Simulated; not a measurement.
# CH₂FInOSe: geometry optimisation

The task: find the minimum of CH₂FInOSe nearest to the start.

The runs use an electronic-structure code; RKS PBE-D4/def2-SVP.

**1. Where the work starts**

SMILES `O=C[Se][InH][F]`, 7 atoms, charge 0, spin multiplicity 1.

Atoms are counted from 1 here; the program's logs count them from 0.

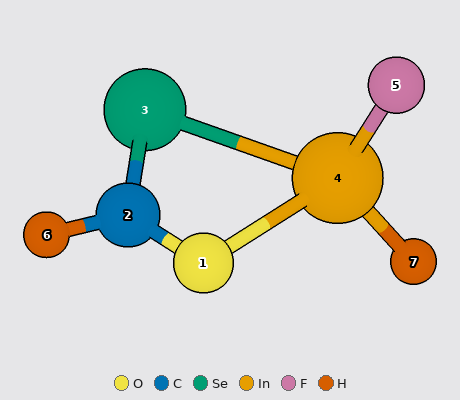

The starting geometry (oxygen yellow, carbon blue, selenium teal, indium amber, fluorine pink, hydrogen orange); atoms are numbered from 1 in the order of the file.

Coordinates:

```mol
CH2FInOSe
  3D, bonds by distance, orders not assigned

  7  7  0  0  0  0  0  0  0  0999 V2000
    0.1299    0.7827    1.0104 O   0  0
   -0.5734   -0.1976    1.3416 C   0  0
   -0.9396   -1.6242    0.1810 Se  0  0
    0.6228    0.0888   -1.1778 In  0  0
   -0.5395    1.2799   -2.2472 F   0  0
   -1.0096   -0.2425    2.3694 H   0  0
    2.3094   -0.0873   -1.4775 H   0  0
  1  2  8  0
  1  4  8  0
  2  3  8  0
  2  6  8  0
  3  4  8  0
  4  5  8  0
  4  7  8  0
M  END
```

**2. Relaxation**

input.yaml

```yaml
crystal:
  periodic: [false, false, false]
  atoms:
    - { symbol: O, position_ang: [0.129865, 0.782713, 1.010411] }
    - { symbol: C, position_ang: [-0.573396, -0.197556, 1.341557] }
    - { symbol: Se, position_ang: [-0.939575, -1.624166, 0.181032] }
    - { symbol: In, position_ang: [0.622782, 0.088847, -1.177758] }
    - { symbol: F, position_ang: [-0.539517, 1.279943, -2.247198] }
    - { symbol: H, position_ang: [-1.009606, -0.242471, 2.369426] }
    - { symbol: H, position_ang: [2.309446, -0.087311, -1.47746] }
basis:
  gaussian: { orbitals: def2-SVP }
hamiltonian:
  xc: pbe
  dispersion: d4
output:
  forces: true
relax:
  f_tol: 0.003
  max_steps: 120
```

Run with:

```
> dft run input.yaml --threads 1 --pin off --max-ram 2560MiB --backend cpu --events-out ev --progress --plain --runs-dir out
```

Output:

```text
Warning: RAYON_NUM_THREADS=1 ignored (pool sized by the plan → 1); use --threads N
The last accepted step is kept in <dir> (removed where the run ends without a failure and the disk answers)
Engine: dft, aarch64-unknown-linux-gnu
Functional definition: PBE
  parameter kappa = 0.804
  parameter beta = 0.06672455060314922
  exchange = pbe_x(kappa = kappa, mu = beta*pi^2/3)
  correlation = pbe_c(beta = beta)
1227 factors; their error is unknown
mean field evaluation 1: about -76320.2520 eV, gradient 7.0e1 eV
mean field evaluation 2: about -76169.2453 eV, gradient 2.6e2 eV
mean field evaluation 4: about -76325.4516 eV, gradient 4.5e1 eV
mean field evaluation 8: about -76330.2760 eV, gradient 6.8e-1 eV
mean field evaluation 16: about -76330.1541 eV, gradient 1.9e-3 eV
mean field -76330.15405380 eV, -2805.0814230403 hartree, gradient 2.7e-5 eV, S^2 0.000000; 0 other end points of the search recorded, 0 dependent functions left out
the calculation of the forces begins
reference -76330.15410218 eV, -2805.0814248185 hartree; 40, 40 occupied and 70, 70 virtual orbitals, 1227 factors
relax step   1: F+E_penalty+E_count = -76330.34259400 eV  Δ(F+E_penalty+E_count) = +0.000e0 eV  max|allowed force component| = 1.058e-2 eV/Å  Δτ_max = 0.0000 Å  (30 SCF iters, accepted)
these checks for a lower state are left out or cut short: starts, cluster_reference, orbital_swaps, neighbouring_geometries, increment
1227 factors; their error is unknown
mean field -76330.15410582 eV, -2805.0814249520 hartree, gradient 1.7e-5 eV, S^2 0.000000; 0 other end points of the search recorded, 0 dependent functions left out
the calculation of the forces begins
reference -76330.15415421 eV, -2805.0814267306 hartree; 40, 40 occupied and 70, 70 virtual orbitals, 1227 factors
relax step   2: F+E_penalty+E_count = -76330.34255443 eV  Δ(F+E_penalty+E_count) = +3.957e-5 eV  max|allowed force component| = 2.893e-2 eV/Å  Δτ_max = 0.0047 Å  (32 SCF iters, rejected (line search))
these checks for a lower state are left out or cut short: starts, cluster_reference, orbital_swaps, neighbouring_geometries, increment
1227 factors; their error is unknown
mean field evaluation 32: about -76330.1541 eV, gradient 1.7e-5 eV
mean field -76330.15412715 eV, -2805.0814257362 hartree, gradient 1.7e-5 eV, S^2 0.000000; 0 other end points of the search recorded, 0 dependent functions left out
the calculation of the forces begins
reference -76330.15417555 eV, -2805.0814275146 hartree; 40, 40 occupied and 70, 70 virtual orbitals, 1227 factors
relax step   3: F+E_penalty+E_count = -76330.34262001 eV  Δ(F+E_penalty+E_count) = -2.601e-5 eV  max|allowed force component| = 1.043e-2 eV/Å  Δτ_max = 0.0022 Å  (24 SCF iters, accepted)
these checks for a lower state are left out or cut short: starts, cluster_reference, orbital_swaps, neighbouring_geometries, increment
1227 factors; their error is unknown
mean field -76330.15413907 eV, -2805.0814261739 hartree, gradient 8.4e-5 eV, S^2 0.000000; 0 other end points of the search recorded, 0 dependent functions left out
the calculation of the forces begins
reference -76330.15418746 eV, -2805.0814279524 hartree; 40, 40 occupied and 70, 70 virtual orbitals, 1227 factors
relax step   4: F+E_penalty+E_count = -76330.34262615 eV  Δ(F+E_penalty+E_count) = -6.135e-6 eV  max|allowed force component| = 6.387e-3 eV/Å  Δτ_max = 0.0009 Å  (21 SCF iters, accepted)
these checks for a lower state are left out or cut short: starts, cluster_reference, orbital_swaps, neighbouring_geometries, increment
1227 factors; their error is unknown
mean field -76330.15416911 eV, -2805.0814272781 hartree, gradient 5.2e-5 eV, S^2 0.000000; 0 other end points of the search recorded, 0 dependent functions left out
the calculation of the forces begins
reference -76330.15421751 eV, -2805.0814290567 hartree; 40, 40 occupied and 70, 70 virtual orbitals, 1227 factors
relax step   5: F+E_penalty+E_count = -76330.34263249 eV  Δ(F+E_penalty+E_count) = -6.342e-6 eV  max|allowed force component| = 4.856e-3 eV/Å  Δτ_max = 0.0017 Å  (21 SCF iters, accepted)
these checks for a lower state are left out or cut short: starts, cluster_reference, orbital_swaps, neighbouring_geometries, increment
1227 factors; their error is unknown
mean field -76330.15419531 eV, -2805.0814282408 hartree, gradient 1.5e-5 eV, S^2 0.000000; 0 other end points of the search recorded, 0 dependent functions left out
the calculation of the forces begins
reference -76330.15424370 eV, -2805.0814300192 hartree; 40, 40 occupied and 70, 70 virtual orbitals, 1227 factors
relax step   6: F+E_penalty+E_count = -76330.34263842 eV  Δ(F+E_penalty+E_count) = -5.935e-6 eV  max|allowed force component| = 8.162e-3 eV/Å  Δτ_max = 0.0036 Å  (25 SCF iters, accepted)
these checks for a lower state are left out or cut short: starts, cluster_reference, orbital_swaps, neighbouring_geometries, increment
1227 factors; their error is unknown
mean field -76330.15418943 eV, -2805.0814280247 hartree, gradient 6.6e-5 eV, S^2 0.000000; 0 other end points of the search recorded, 0 dependent functions left out
the calculation of the forces begins
reference -76330.15423782 eV, -2805.0814298032 hartree; 40, 40 occupied and 70, 70 virtual orbitals, 1227 factors
relax step   7: F+E_penalty+E_count = -76330.34264112 eV  Δ(F+E_penalty+E_count) = -2.693e-6 eV  max|allowed force component| = 4.646e-3 eV/Å  Δτ_max = 0.0007 Å  (21 SCF iters, accepted)
these checks for a lower state are left out or cut short: starts, cluster_reference, orbital_swaps, neighbouring_geometries, increment
1227 factors; their error is unknown
mean field -76330.15419054 eV, -2805.0814280654 hartree, gradient 2.1e-5 eV, S^2 0.000000; 0 other end points of the search recorded, 0 dependent functions left out
the calculation of the forces begins
reference -76330.15423893 eV, -2805.0814298439 hartree; 40, 40 occupied and 70, 70 virtual orbitals, 1227 factors
relax step   8: F+E_penalty+E_count = -76330.34264150 eV  Δ(F+E_penalty+E_count) = -3.858e-7 eV  max|allowed force component| = 5.090e-4 eV/Å  Δτ_max = 0.0003 Å  (20 SCF iters, accepted)
1227 factors; their error is unknown
mean field evaluation 64: about -76330.2658 eV, gradient 2.3e0 eV
mean field -76330.15419054 eV, -2805.0814280654 hartree, gradient 2.1e-5 eV, S^2 0.000000; 1 other end points of the search recorded, 0 dependent functions left out
the calculation of the forces begins
reference -76330.15423893 eV, -2805.0814298439 hartree; 40, 40 occupied and 70, 70 virtual orbitals, 1227 factors
Total energy: -76330.34268990 eV, -2805.0883552892 hartree
Atom 0 at     0.130694     0.781893     1.012704 Å, force     0.000364     0.000322    -0.000340 eV/Å
Atom 1 at    -0.573080    -0.198486     1.342960 Å, force     0.000026    -0.000097    -0.000110 eV/Å
Atom 2 at    -0.942586    -1.622445     0.181374 Å, force     0.000024    -0.000040    -0.000074 eV/Å
Atom 3 at     0.621550     0.090965    -1.177289 Å, force    -0.000064     0.000218     0.000039 eV/Å
Atom 4 at    -0.537579     1.278370    -2.255043 Å, force     0.000024    -0.000108     0.000019 eV/Å
Atom 5 at    -1.007170    -0.244928     2.371304 Å, force    -0.000386    -0.000215     0.000509 eV/Å
Atom 6 at     2.308171    -0.085370    -1.476000 Å, force     0.000013    -0.000081    -0.000042 eV/Å
Dipole moment:     0.223610    -0.407368     0.355575 e Å
```

It took 39 s on 1 thread of Arm Neoverse V1, shared host; peak memory 0.18 GiB.

Relaxation path:

```csv
step,energy from step 1 (eV),largest force component (eV/Å)
1,0.0000,0.0106
2,0.0000,0.0289
3,0.0000,0.0104
4,0.0000,0.0064
5,0.0000,0.0049
6,0.0000,0.0082
7,0.0000,0.0046
8,0.0000,0.0005
```

Bond lengths before and after, largest changes first:

```csv
bond,before (Å),after (Å),change (Å)
Se3–In4,2.687,2.689,+0.001
C2–Se3,1.875,1.874,-0.001
In4–F5,1.978,1.979,+0.000
O1–In4,2.348,2.348,+0.000
C2–H6,1.118,1.117,-0.000
In4–H7,1.722,1.722,-0.000
O1–C2,1.251,1.251,+0.000
```

**3. Summary of results**

| quantity | value |
| --- | --- |
| energy gained | 0.0000 eV |
| root mean square move | 0.004 Å |
| dipole moment | 2.81 D |

What this shows: Bond lengths: O1–C2 1.251 Å, O1–In4 2.348 Å, C2–Se3 1.874 Å, C2–H6 1.117 Å, Se3–In4 2.689 Å, In4–F5 1.979 Å, In4–H7 1.722 Å. Angles: C2–O1–In4 97.7°, O1–C2–Se3 122.9°, O1–C2–H6 119.6°, Se3–C2–H6 117.5°, C2–Se3–In4 73.4°, O1–In4–Se3 66.1°, O1–In4–F5 102.1°, O1–In4–H7 113.4°, Se3–In4–F5 108.5°, Se3–In4–H7 126.3°, F5–In4–H7 122.7°. No frequencies were computed here.
